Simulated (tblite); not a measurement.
## C$_{7}$H$_{10}$FP: geometry relaxation (part 1 of 2)

- system: C$_{7}$H$_{10}$FP
- method: GFN2-xTB geometry optimisation, gas phase (tblite 0.8.0)

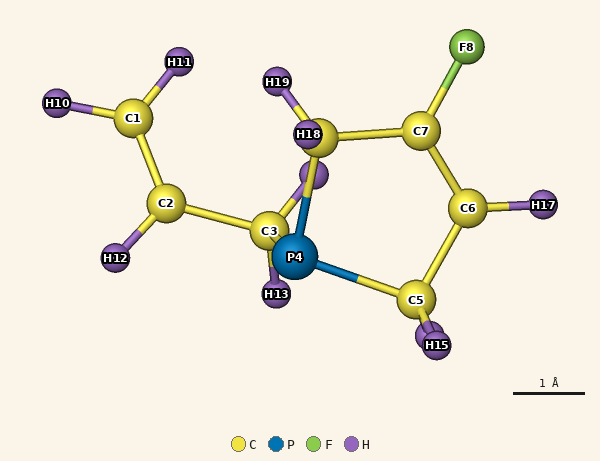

*The input geometry (ball-and-stick view, seen at a tilt; atoms are numbered from 1 in the order of the input).*

Bond lengths as drawn: C–C 1.33 to 1.50 Å, C–F 1.35 Å, C–H 1.08 to 1.10 Å and C–P 1.81 to 1.83 Å.

### Summary

- outcome: converged
- total energy: −742.4942 eV
- hardware: 1 CPU thread, shared host
- wall time: 0.6 s
- peak memory: 0.18 GiB

### Input
```
{"job": {"kind": "relax", "xc": "GFN2-xTB", "basis": "xTB"}, "charge": 0, "multiplicity": 1}
C     -2.796500     1.100800     0.012300
C     -2.263000    -0.077200    -0.303400
C     -0.960600    -0.249500    -1.035200
P      0.062700    -1.126300     0.179300
C      1.559900    -1.439000    -0.811500
C      2.286700    -0.173100    -0.572300
C      1.869000     0.637000     0.400600
F      2.531600     1.790300     0.655700
C      0.685500     0.254900     1.209400
H     -3.759900     1.155100     0.539700
H     -2.324000     2.039100    -0.245200
H     -2.811600    -0.988600    -0.028300
H     -1.148000    -0.858400    -1.917900
H     -0.539700     0.708800    -1.361700
H      2.136800    -2.281700    -0.452700
H      1.335800    -1.577300    -1.867300
H      3.165800     0.081500    -1.157300
H      0.985000    -0.076600     2.205100
H     -0.025400     1.089400     1.308400
```

The first line tells a small driver script what to run in tblite; the rest is the geometry in Å.

Launched with:
```bash
OMP_NUM_THREADS=1 python <driver script> task.json out
```

### Log
```
step      E/eV     max force
  0    -742.08273    3.155
  1    -742.26664    1.610
  2    -742.34525    0.836
  3    -742.36949    0.459
  4    -742.38960    0.365
  5    -742.41278    0.260
  6    -742.41980    0.258
  7    -742.43116    0.231
  8    -742.43645    0.217
  9    -742.44093    0.175
 10    -742.44479    0.127
 11    -742.44711    0.127
 12    -742.44903    0.095
 13    -742.45090    0.101
 14    -742.45307    0.100
 15    -742.45535    0.141
 16    -742.45738    0.124
 17    -742.45898    0.084
 18    -742.46044    0.086
 19    -742.46192    0.101
 20    -742.46321    0.113
 21    -742.46411    0.072
 22    -742.46477    0.059
 23    -742.46543    0.064
 24    -742.46618    0.076
 25    -742.46695    0.069
 26    -742.46762    0.075
 27    -742.46825    0.077
 28    -742.46890    0.082
 29    -742.46953    0.068
 30    -742.47006    0.073
 31    -742.47059    0.067
 32    -742.47128    0.098
 33    -742.47233    0.124
 34    -742.47359    0.099
 35    -742.47469    0.069
 36    -742.47549    0.062
 37    -742.47621    0.083
 38    -742.47696    0.084
 39    -742.47757    0.053
 40    -742.47793    0.035
 41    -742.47814    0.040
 42    -742.47838    0.047
 43    -742.47865    0.037
 44    -742.47891    0.039
 45    -742.47914    0.041
 46    -742.47943    0.065
 47    -742.47986    0.072
 48    -742.48042    0.056
 49    -742.48101    0.057
 50    -742.48166    0.068
 51    -742.48255    0.118
 52    -742.48398    0.147
 53    -742.48588    0.123
 54    -742.48763    0.111
 55    -742.48879    0.079
 56    -742.48961    0.100
 57    -742.49049    0.103
 58    -742.49133    0.060
 59    -742.49189    0.076
 60    -742.49222    0.056
 61    -742.49257    0.056
 62    -742.49303    0.034
 63    -742.49328    0.031
 64    -742.49345    0.031
 65    -742.49359    0.034
 66    -742.49377    0.031
 67    -742.49395    0.025
 68    -742.49407    0.017
 69    -742.49411    0.013
 70    -742.49413    0.010
 71    -742.49416    0.011
 72    -742.49420    0.013
 73    -742.49422    0.013
 74    -742.49424    0.008
```

### Trajectory as extended XYZ (Å, eV, eV/Å), 12 of the 75 frames kept, from step=0 to step=74
```
19
Properties=species:S:1:pos:R:3:forces:R:3 step=0 energy=-742.08273
C    -2.7965    1.1008    0.0123   -0.3290  -0.4870   0.1670
C    -2.2630   -0.0772   -0.3034   -0.6770   0.6380  -0.0220
C    -0.9606   -0.2495   -1.0352   -0.7680   0.6870  -0.1280
P     0.0627   -1.1263    0.1793   -1.6900  -2.4070   1.1420
C     1.5599   -1.4390   -0.8115    0.4380   0.7660  -0.0850
C     2.2867   -0.1731   -0.5723    1.0600   1.0400  -0.0110
C     1.8690    0.6370    0.4006    0.7900  -0.1530  -0.7210
F     2.5316    1.7903    0.6557   -0.1920  -0.0330   0.1690
C     0.6855    0.2549    1.2094    0.3550   0.7640  -0.2420
H    -3.7599    1.1551    0.5397    0.6620   0.0640  -0.3150
H    -2.3240    2.0391   -0.2452   -0.0790  -0.1270   0.0540
H    -2.8116   -0.9886   -0.0283    0.4490   0.3380  -0.1950
H    -1.1480   -0.8584   -1.9179    0.1670  -0.2700  -0.0440
H    -0.5397    0.7088   -1.3617   -0.0290   0.0110   0.0890
H     2.1368   -2.2817   -0.4527    0.0760  -0.3290   0.0930
H     1.3358   -1.5773   -1.8673   -0.0770  -0.1310  -0.0860
H     3.1658    0.0815   -1.1573   -0.0990  -0.0400   0.0670
H     0.9850   -0.0766    2.2051   -0.0880  -0.0490   0.0630
H    -0.0254    1.0894    1.3084    0.0310  -0.2810   0.0060
19
Properties=species:S:1:pos:R:3:forces:R:3 step=7 energy=-742.43116
C    -2.8249    1.1204    0.0132   -0.0050  -0.0050  -0.0410
C    -2.3204   -0.0453   -0.3472    0.0390  -0.0440   0.1590
C    -1.0079   -0.2589   -1.0157   -0.0980   0.0380  -0.0130
P     0.0060   -1.2241    0.2246    0.0670  -0.0870   0.0430
C     1.5696   -1.3948   -0.7866    0.1410  -0.0320  -0.1210
C     2.3553   -0.1401   -0.5931   -0.1240   0.1130   0.1590
C     1.9089    0.6445    0.3751    0.0590  -0.0940  -0.1280
F     2.4998    1.8119    0.7024   -0.0400   0.0260   0.0570
C     0.7090    0.2295    1.1626    0.0680   0.0820   0.0640
H    -3.7555    1.1865    0.5546    0.0720   0.0690  -0.0670
H    -2.3340    2.0487   -0.2407   -0.0790  -0.0330   0.0290
H    -2.7968   -0.9732   -0.0561   -0.2130   0.0500  -0.0540
H    -1.1314   -0.8870   -1.9023   -0.0020  -0.0560   0.0180
H    -0.5356    0.6794   -1.3076    0.1020   0.0360   0.0260
H     2.1326   -2.2700   -0.4493    0.0490   0.0110   0.0800
H     1.3247   -1.5740   -1.8343   -0.0410   0.0250  -0.0900
H     3.2188    0.0873   -1.1949    0.0000  -0.0430  -0.0060
H     0.9887   -0.0687    2.1771    0.0930  -0.0800   0.0030
H    -0.0169    1.0371    1.2761   -0.0870   0.0210  -0.1180
19
Properties=species:S:1:pos:R:3:forces:R:3 step=13 energy=-742.45090
C    -2.8293    1.1256    0.0084    0.0110   0.0220   0.0100
C    -2.3278   -0.0474   -0.3330   -0.0310   0.0290  -0.0060
C    -1.0128   -0.2699   -0.9982   -0.0230  -0.0260   0.0380
P     0.0218   -1.2424    0.2284    0.0110   0.0070   0.0010
C     1.5824   -1.3929   -0.7965    0.0610   0.0600  -0.0090
C     2.3611   -0.1303   -0.5972   -0.0310   0.0180   0.0180
C     1.9136    0.6494    0.3727   -0.0130  -0.0390  -0.0450
F     2.4859    1.8220    0.7233   -0.0180  -0.0880  -0.0470
C     0.7151    0.2223    1.1588    0.0610   0.0350  -0.0150
H    -3.7577    1.2121    0.5464   -0.0370  -0.0110  -0.0550
H    -2.3429    2.0549   -0.2383    0.0750   0.0050   0.0030
H    -2.8556   -0.9580   -0.0746   -0.0170   0.0250  -0.0090
H    -1.1335   -0.9006   -1.8847   -0.0240   0.0020   0.0300
H    -0.5200    0.6649   -1.2817   -0.0310  -0.0540   0.0270
H     2.1511   -2.2584   -0.4395    0.0250   0.0250  -0.0740
H     1.3243   -1.5673   -1.8448    0.0690  -0.0160   0.0280
H     3.2295    0.0817   -1.2017   -0.0630   0.0140   0.0530
H     1.0130   -0.0776    2.1687   -0.0380   0.0430  -0.0020
H    -0.0279    1.0212    1.2413    0.0150  -0.0510   0.0500
19
Properties=species:S:1:pos:R:3:forces:R:3 step=20 energy=-742.46321
C    -2.8279    1.1446    0.0026    0.0110  -0.0110   0.0050
C    -2.3469   -0.0417   -0.3205    0.0360  -0.0530  -0.0570
C    -1.0288   -0.2940   -0.9670    0.1000  -0.0420   0.0300
P     0.0432   -1.2654    0.2367   -0.0530  -0.0150  -0.0280
C     1.5996   -1.3900   -0.8101   -0.0110   0.0200   0.0070
C     2.3579   -0.1213   -0.6063    0.0180   0.0230   0.0190
C     1.9066    0.6490    0.3668    0.0190   0.0030   0.0180
F     2.4843    1.8164    0.7181   -0.0100   0.0260   0.0000
C     0.7199    0.2132    1.1604   -0.0060  -0.0050   0.0020
H    -3.7788    1.2401    0.4974   -0.0150   0.0770  -0.0240
H    -2.3038    2.0594   -0.2221    0.0180  -0.0030   0.0280
H    -2.9158   -0.9338   -0.0917    0.0030  -0.0150   0.0200
H    -1.1560   -0.9226   -1.8540   -0.0170   0.0040   0.0320
H    -0.5229    0.6339   -1.2468   -0.0300  -0.0140  -0.0300
H     2.1921   -2.2441   -0.4666   -0.0140  -0.0150   0.0010
H     1.3566   -1.5674   -1.8600   -0.0440   0.0060  -0.0070
H     3.2294    0.1016   -1.1982   -0.0120   0.0310  -0.0230
H     1.0202   -0.0645    2.1749    0.0080  -0.0200   0.0030
H    -0.0388    0.9957    1.2443   -0.0010   0.0020   0.0040
19
Properties=species:S:1:pos:R:3:forces:R:3 step=27 energy=-742.46825
C    -2.8168    1.1474   -0.0036    0.0040   0.0350   0.0010
C    -2.3500   -0.0477   -0.3165    0.0110  -0.0020   0.0070
C    -1.0277   -0.3123   -0.9511    0.0160  -0.0140  -0.0050
P     0.0548   -1.2780    0.2435   -0.0650   0.0130  -0.0090
C     1.6043   -1.3833   -0.8144   -0.0270  -0.0110   0.0100
C     2.3573   -0.1119   -0.6064   -0.0120   0.0190  -0.0190
C     1.9055    0.6508    0.3722   -0.0080   0.0160  -0.0070
F     2.4727    1.8249    0.7179   -0.0090   0.0210   0.0200
C     0.7232    0.2049    1.1659   -0.0070  -0.0060   0.0220
H    -3.7829    1.2842    0.4505   -0.0060  -0.0390   0.0300
H    -2.2654    2.0517   -0.2007    0.0620   0.0100  -0.0450
H    -2.9343   -0.9320   -0.0958   -0.0100  -0.0020  -0.0120
H    -1.1684   -0.9449   -1.8324    0.0140  -0.0310   0.0020
H    -0.5293    0.6141   -1.2488    0.0100  -0.0190   0.0020
H     2.1987   -2.2402   -0.4828    0.0200  -0.0100   0.0050
H     1.3479   -1.5571   -1.8617   -0.0170   0.0280  -0.0170
H     3.2171    0.1298   -1.2075    0.0080   0.0010  -0.0220
H     1.0248   -0.0725    2.1793    0.0170  -0.0170   0.0300
H    -0.0413    0.9814    1.2503    0.0000   0.0080   0.0080
19
Properties=species:S:1:pos:R:3:forces:R:3 step=34 energy=-742.47359
C    -2.7876    1.1563   -0.0151    0.0170   0.0100  -0.0170
C    -2.3467   -0.0498   -0.3241   -0.0300   0.0050   0.0560
C    -1.0243   -0.3374   -0.9447   -0.0730   0.0060  -0.0230
P     0.0520   -1.2859    0.2579    0.0860  -0.0100   0.0470
C     1.5937   -1.3703   -0.8159   -0.0310  -0.0160   0.0070
C     2.3382   -0.0919   -0.6116   -0.0060  -0.0260   0.0010
C     1.8931    0.6581    0.3796   -0.0220   0.0130   0.0090
F     2.4435    1.8392    0.7294    0.0150   0.0050  -0.0060
C     0.7241    0.1953    1.1847   -0.0190  -0.0190  -0.0080
H    -3.7582    1.3086    0.4288    0.0860   0.0340  -0.0010
H    -2.1975    2.0374   -0.2146   -0.0630   0.0170   0.0080
H    -2.9529   -0.9195   -0.1067   -0.0040  -0.0200  -0.0190
H    -1.1696   -0.9923   -1.8079    0.0280  -0.0180  -0.0480
H    -0.5226    0.5803   -1.2603    0.0330  -0.0080  -0.0190
H     2.2006   -2.2265   -0.5023   -0.0030   0.0270  -0.0310
H     1.3186   -1.5255   -1.8622    0.0150  -0.0250   0.0110
H     3.1860    0.1542   -1.2288   -0.0080   0.0270   0.0110
H     1.0395   -0.0929    2.1926   -0.0110   0.0190  -0.0210
H    -0.0398    0.9719    1.2792   -0.0080  -0.0230   0.0410
```

Hardware: one thread of Arm Neoverse V1. The machine was shared with other jobs.
